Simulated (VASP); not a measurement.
# Zr: surface energy and work function by face, part 3 of 5

Which face of Zr is cheapest, and which holds its electrons hardest?

VASP 6.6.1; r2SCAN; plane waves and PAW (Zr_sv).

So far. Step 3 (The bulk reference, job self-consistent run, k-mesh …): The run ends at a pressure of -0.62 GPa. Step 4 (Surface relaxation, 8 atoms, face Zr(0001)): The run ended after 5 ionic steps, 0.103 eV below its first step, once the forces on the free atoms met EDIFFG = -0.03.

## Step 5: Potential and states of the slab, 8 atoms, face Zr(0001)

A static run writes the electrostatic potential without exchange and correlation (LVHAR), which is flat in the vacuum and gives the level to count from. The dipole correction cancels the field that unlike faces would set up across the vacuum.

Input file INCAR:

```
SYSTEM = Zr
PREC = Normal
ENCUT = 320
EDIFF = 1E-06
NELM = 120
ISMEAR = 1
SIGMA = 0.15
LREAL = .FALSE.
ALGO = Normal
METAGGA = R2SCAN
LASPH = .TRUE.
NBANDS = 59
LORBIT = 11
LWAVE = .FALSE.
LCHARG = .TRUE.
KPAR = 4
IDIPOL = 3
LDIPOL = .TRUE.
DIPOL = 0.5 0.5 0.5
LVHAR = .TRUE.
LVACPOTAV = .TRUE.
NEDOS = 1500
```

Input file POSCAR:

```
Zr
1.0
    3.2455109009      0.0000000000      0.0000000000
    1.6227554504      2.8106948884      0.0000000000
    0.0000000000      0.0000000000     33.0245487611
Zr
8
Direct
    0.6666666700      0.6666666700      0.2295765998
    0.0000000000      0.0000000000      0.3027590906
    0.6666666700      0.6666666700      0.3828811658
    0.0000000000      0.0000000000      0.4611791284
    0.6666666700      0.6666666700      0.5388208716
    0.0000000000      0.0000000000      0.6171188342
    0.6666666700      0.6666666700      0.6972409094
    0.0000000000      0.0000000000      0.7704234002
```

Input file KPOINTS:

```
Automatic mesh
0
Gamma
12 12 1
0 0 0
```

The projector-augmented-wave data sets are Zr_sv (PBE family, release 64).

Launch:

```sh
$ mpirun -np 4 vasp_std
```

The program printed:

```text
[... set-up lines as in an earlier step ...]
 entering main loop
       N       E                     dE             d eps       ncg     rms          rms(c)
DAV:   1     0.608853381862E+03    0.60885E+03   -0.43069E+04  2794   0.111E+03
DAV:   2    -0.133802481501E+03   -0.74266E+03   -0.72246E+03  2518   0.388E+02
DAV:   3    -0.215757078110E+03   -0.81955E+02   -0.79580E+02  3572   0.746E+01
DAV:   4    -0.233303393882E+03   -0.17546E+02   -0.17389E+02  3876   0.346E+01
DAV:   5    -0.235894649970E+03   -0.25913E+01   -0.25871E+01  3340   0.104E+01    0.356E+01
DAV:   6    -0.216106431737E+03    0.19788E+02   -0.21305E+02  3387   0.463E+01    0.245E+01
DAV:   7    -0.295893789265E+03   -0.79787E+02   -0.19682E+03  3330   0.471E+01    0.296E+01
DAV:   8    -0.189876001990E+03    0.10602E+03   -0.14744E+02  3084   0.310E+01    0.147E+01
DAV:   9    -0.183129595061E+03    0.67464E+01   -0.55907E+01  3252   0.157E+01    0.936E+00
DAV:  10    -0.179766380578E+03    0.33632E+01   -0.14932E+01  3068   0.886E+00    0.532E+00
DAV:  11    -0.180098086654E+03   -0.33171E+00   -0.40143E+00  3052   0.539E+00    0.371E+00
DAV:  12    -0.180642013482E+03   -0.54393E+00   -0.11344E+00  2950   0.376E+00    0.372E+00
DAV:  13    -0.179947666530E+03    0.69435E+00   -0.14122E+00  2956   0.323E+00    0.170E+00
DAV:  14    -0.180008710844E+03   -0.61044E-01   -0.29353E-01  2884   0.244E+00    0.931E-01
DAV:  15    -0.180018050468E+03   -0.93396E-02   -0.97490E-02  3028   0.987E-01    0.599E-01
DAV:  16    -0.180043323055E+03   -0.25273E-01   -0.81897E-02  3068   0.142E+00    0.613E-01
DAV:  17    -0.180021110741E+03    0.22212E-01   -0.88672E-02  3030   0.106E+00    0.221E-01
DAV:  18    -0.180022445511E+03   -0.13348E-02   -0.89997E-03  2908   0.286E-01    0.124E-01
DAV:  19    -0.180022158586E+03    0.28692E-03   -0.16722E-03  3220   0.193E-01    0.514E-02
DAV:  20    -0.180022488494E+03   -0.32991E-03   -0.14006E-03  2880   0.916E-02    0.574E-02
DAV:  21    -0.180022448977E+03    0.39517E-04   -0.48788E-04  2940   0.873E-02    0.139E-02
DAV:  22    -0.180022601054E+03   -0.15208E-03   -0.17790E-04  2913   0.467E-02    0.229E-02
DAV:  23    -0.180022639553E+03   -0.38499E-04   -0.12845E-04  2884   0.418E-02    0.821E-03
DAV:  24    -0.180022672624E+03   -0.33071E-04   -0.17244E-05  2500   0.222E-02    0.399E-03
DAV:  25    -0.180022701747E+03   -0.29123E-04   -0.11747E-05  2436   0.179E-02    0.471E-03
DAV:  26    -0.180022738115E+03   -0.36368E-04   -0.10103E-05  2289   0.184E-02    0.164E-03
DAV:  27    -0.180022760308E+03   -0.22193E-04   -0.77619E-06  2352   0.188E-02    0.189E-03
DAV:  28    -0.180022769222E+03   -0.89134E-05   -0.22257E-06  1767   0.929E-03    0.127E-03
DAV:  29    -0.180022772583E+03   -0.33612E-05   -0.78344E-07  1552   0.585E-03    0.878E-04
DAV:  30    -0.180022773848E+03   -0.12656E-05   -0.15248E-06  1608   0.932E-03    0.486E-04
DAV:  31    -0.180022774774E+03   -0.92569E-06   -0.76528E-07  1397   0.672E-03
 -----------------------------------------------------------------------------
|                                                                             |
|           W    W    AA    RRRRR   N    N  II  N    N   GGGG   !!!           |
|           W    W   A  A   R    R  NN   N  II  NN   N  G    G  !!!           |
|           W    W  A    A  R    R  N N  N  II  N N  N  G       !!!           |
|           W WW W  AAAAAA  RRRRR   N  N N  II  N  N N  G  GGG   !            |
|           WW  WW  A    A  R   R   N   NN  II  N   NN  G    G                |
|           W    W  A    A  R    R  N    N  II  N    N   GGGG   !!!           |
|                                                                             |
|     Did not find any points to average over, which means that no vacuum     |
|     field-free region was found. Please increase the size of  your cell     |
|     in the dimension of the dipole correction to obtain accurate            |
|     workfunction values.                                                    |
|                                                                             |
 -----------------------------------------------------------------------------

   1 F= -.18002277E+03 E0= -.18002256E+03  d E =-.659264E-03
```

Elapsed: 3.5 min, on 4 MPI ranks of Intel Xeon Platinum 8488C (Sapphire Rapids), shared host; peak memory 0.97 GiB.

Parts of OUTCAR (step 5):

```text
   NELECT =      96.0000    total number of electrons

 dipolmoment           0.000000      0.000000     -0.000003 electrons x Angstroem

 E-fermi :   4.0673

 k-point     1 :       0.0000    0.0000    0.0000
  band No.  band energies     occupation
    ...
     38       0.5946      2.00000
     39       0.8315      2.00000
     40       0.8917      2.00000
     41       3.8374      2.05236
     42       3.8537      2.06174
     43       4.2644     -0.06876
     44       4.3212     -0.03771
     45       4.6299     -0.00000
     46       4.7185     -0.00000
     47       4.8576     -0.00000
    ...

  Total       -2.4058453     -2.4058453     -1.1930284      0.0000000      0.0000000      0.0000000
  in kB      -12.7951276    -12.7951276     -6.3449426      0.0000000      0.0000000      0.0000000
  external PRESSURE =     -10.6450659 kB  Pullay stress =       0.0000000 kB

 POSITION                                       TOTAL-FORCE (eV/Angst)
 -----------------------------------------------------------------------------------
      3.24551      1.87380      7.58166        -0.000000     -0.000000      0.006175
      0.00000      0.00000      9.99848        -0.000000     -0.000000      0.018760
      3.24551      1.87380     12.64448         0.000000      0.000000      0.009134
      0.00000      0.00000     15.23023        -0.000000      0.000000     -0.001917
      3.24551      1.87380     17.79432         0.000000     -0.000000      0.001917
      0.00000      0.00000     20.38007        -0.000000     -0.000000     -0.009134
      3.24551      1.87380     23.02607         0.000000      0.000000     -0.018760
      0.00000      0.00000     25.44289         0.000000      0.000000     -0.006175
 -----------------------------------------------------------------------------------
    total drift:                               -0.000116     -0.000067     -0.000283

  FREE ENERGIE OF THE ION-ELECTRON SYSTEM (eV)
  ---------------------------------------------------
  free  energy   TOTEN  =      -180.0227747741 eV

  energy  without entropy=     -180.0221155099  energy(sigma->0) =     -180.02255502

 vacuum level on the upper side and lower side of the slab         8.332         8.332

[... 8 parts as in an earlier step ...]

[... 9 further parts left out ...]
```

Numbers from this step:

* electronic cycles: 31
* Fermi energy: 4.067 eV
* dipole moment: 0, 0, -3.00e-6 e·Å
* vacuum levels: 8.332, 8.332 eV
* work functions of the upper and lower face: 4.265, 4.265 eV

The planar average of the electrostatic potential oscillates, so the rows of the table below give means over windows of 2.53 Å about each position, cut where the curve ends. Its maxima inside the range that stand out by 2 % of the span (Å: eV): 8.8: -0.827, 11.3: 0.0699, 14.0: -0.277, 16.5: -0.316, 19.0: -0.277, 21.7: 0.0698, 24.2: -0.827. Its minima: 7.6: -18.3, 10.0: -18.2, 12.7: -18.2, 15.2: -18.2, 17.8: -18.2, 20.4: -18.2, 23.0: -18.2, 25.4: -18.3.

Zero at the Fermi level. The planar average of the electrostatic potential by height; means over each step:

| height (Å) | planar average of the electrostatic potential (eV) |
| --- | --- |
| 1.26 | 4.27 |
| 3.79 | 4.22 |
| 6.33 | -3.27 |
| 8.86 | -9.91 |
| 11.39 | -8.20 |
| 13.92 | -8.72 |
| 16.45 | -8.88 |
| 18.98 | -8.73 |
| 21.51 | -8.24 |
| 24.04 | -9.87 |
| 26.57 | -4.44 |
| 29.10 | 4.20 |
| 31.63 | 4.27 |

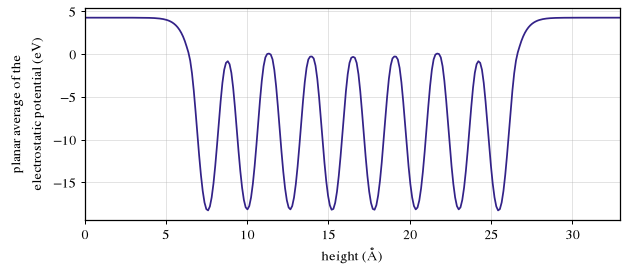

Planar average of the electrostatic potential, plotted against height.

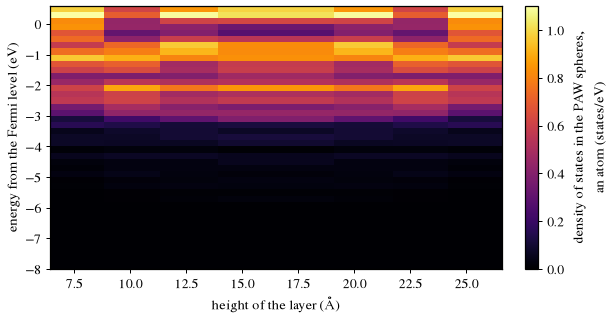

Density of states in the PAW spheres, an atom over height of the layer and energy from the Fermi level.

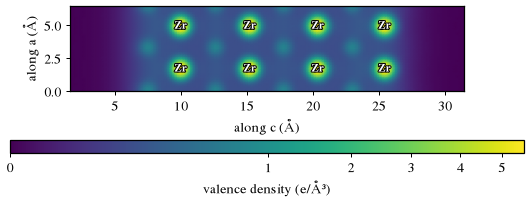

Valence density in the ca plane at fractional y = 0.000, with atoms of Zr within 0.2 Å of it. It is the smooth field of the valence electrons, not physical close to the nuclei. The map starts off the cell's origin, so that atoms lie inside it. The colour scale is stretched toward low values. The far vacuum is left out of the map.

The map of layer states is cut here 0.5 eV above the Fermi level, so it leaves out the states above that.

The vacuum level lies 4.26 eV above the Fermi level at the upper face; both faces agree, as the slab has next to no dipole.

The program found no field-free point at its default tolerance, but its printed level agrees with the flat part of the planar average.

On this mesh the fine structure of the density of states is sampling noise, and high empty states may be cut by the number of bands.

(Part 3 of 5 ends here.)

[Lines on the potential files, build, host, timing and source positions are cut from VASP's logs without a mark.]

[Logs are printed without paths, hosts, clocks, repeated set-up lines and the standing remarks that a program may print on its own settings, such as how far it seeks lower states.]

[Hosts, paths, dates, database ids (printed as entryN), source tags and the programs' standing remarks are cut or masked in the printed files.]

[Runs that stopped without an error message from VASP are left out.]

[In band tables of VASP the shares of atoms and orbitals are scaled to a sum of 1 inside the atoms' spheres.]
